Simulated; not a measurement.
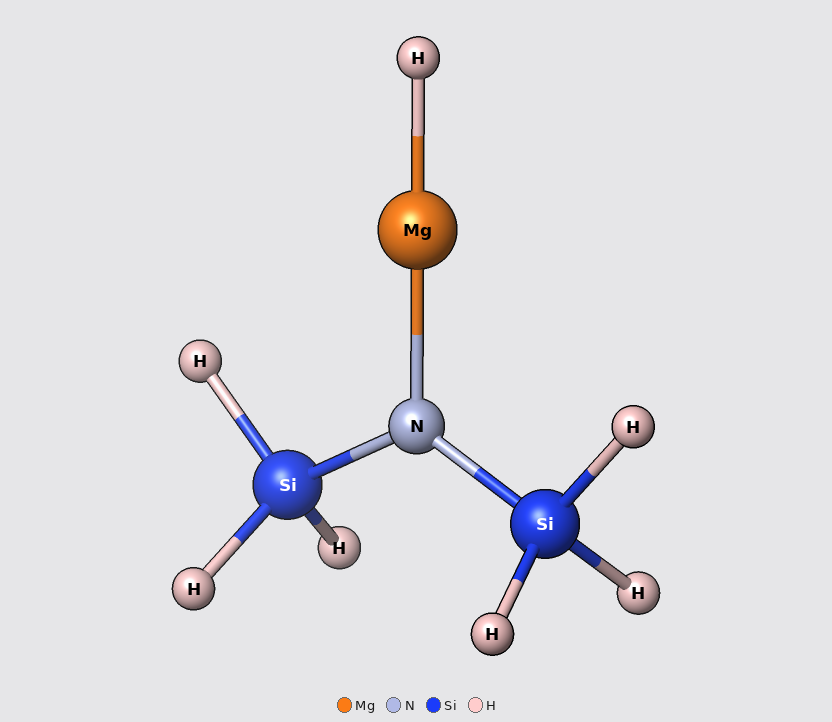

The picture shows the input geometry.

Input file:

```yaml
crystal:
  periodic: [false, false, false]
  atoms:
    - {symbol: Mg, position_ang: [-0.512547, 2.003387, -0.290005]}
    - {symbol: N, position_ang: [-0.035758, 0.155164, -0.021023]}
    - {symbol: Si, position_ang: [0.343130, -0.317850, 1.575867]}
    - {symbol: Si, position_ang: [-0.033535, -0.846758, -1.404293]}
    - {symbol: H, position_ang: [-0.930051, 3.622407, -0.525278]}
    - {symbol: H, position_ang: [0.204100, 0.902152, 2.439460]}
    - {symbol: H, position_ang: [1.737793, -0.820735, 1.739624]}
    - {symbol: H, position_ang: [-0.570566, -1.359601, 2.127872]}
    - {symbol: H, position_ang: [-1.007786, -1.973918, -1.332768]}
    - {symbol: H, position_ang: [-0.429834, 0.013352, -2.569143]}
    - {symbol: H, position_ang: [1.300553, -1.434600, -1.719615]}
basis:
  gaussian: {orbitals: "6-31G*"}
hamiltonian: {xc: {name: PBE}}
md: {timestep: 0.5 fs, n_steps: 50, ensemble: nvt_nose_hoover, temperature: 1500, initial_velocities: maxwell_boltzmann, seed: 159}
```

It was started with:

```sh
dft run in.yaml --threads 4 --pin off --events-out ev --progress --plain --max-ram 10444MiB
```

Result (its end):

```
mean field -22788.63865402 eV, -837.4670238410 hartree, gradient 1.6e-5 eV, S^2 0.000000; 1 other end points of the search recorded, 0 dependent functions left out
the calculation of the forces begins
reference -22788.63870864 eV, -837.4670258484 hartree; 27, 27 occupied and 59, 59 virtual orbitals, 1114 factors
md step    50: t =    25.00 fs  T =   934.1 K  F+E_penalty+E_count = -22788.63865402 eV  E_kin = 1.086706 eV  conserved = -22787.57807486 eV  (27 SCF iters)
Total energy: -22788.63870864 eV, -837.4670258484 hartree
Atom 0 at    -0.541363     2.086507    -0.344570 Å, force     0.080599     0.071966     0.151212 eV/Å
Atom 1 at     0.036317     0.170339    -0.056397 Å, force    -0.528859     4.317130     2.345647 eV/Å
Atom 2 at     0.322846    -0.380315     1.531550 Å, force     0.045729    -0.604915     1.785167 eV/Å
Atom 3 at    -0.020950    -0.836514    -1.307625 Å, force     0.513425    -4.197669    -3.763322 eV/Å
Atom 4 at    -0.960721     3.829067    -0.384742 Å, force     0.134801    -0.670532    -0.031419 eV/Å
Atom 5 at     0.345311     0.529069     2.796540 Å, force    -0.070994     0.303429    -1.012353 eV/Å
Atom 6 at     1.688655    -0.985840     1.599376 Å, force     0.028155    -0.326814     0.057755 eV/Å
Atom 7 at    -0.799135    -1.296650     1.974163 Å, force     0.284800    -0.212275    -0.156386 eV/Å
Atom 8 at    -0.592448    -2.228887    -0.963881 Å, force     0.049929     0.502448     0.012125 eV/Å
Atom 9 at    -0.795099    -0.434399    -2.542197 Å, force    -0.222610     0.508930     0.221168 eV/Å
Atom 10 at     1.325442    -1.223392    -1.970500 Å, force    -0.314975     0.308301     0.390408 eV/Å
Dipole moment:    -0.127845     0.400588    -0.023713 e Å
```

The run converged.

Timing: the calculation behind this (11 atoms in its input) took 52 s on 4 threads of Arm Neoverse V1. The host was shared, and the program was a development build.
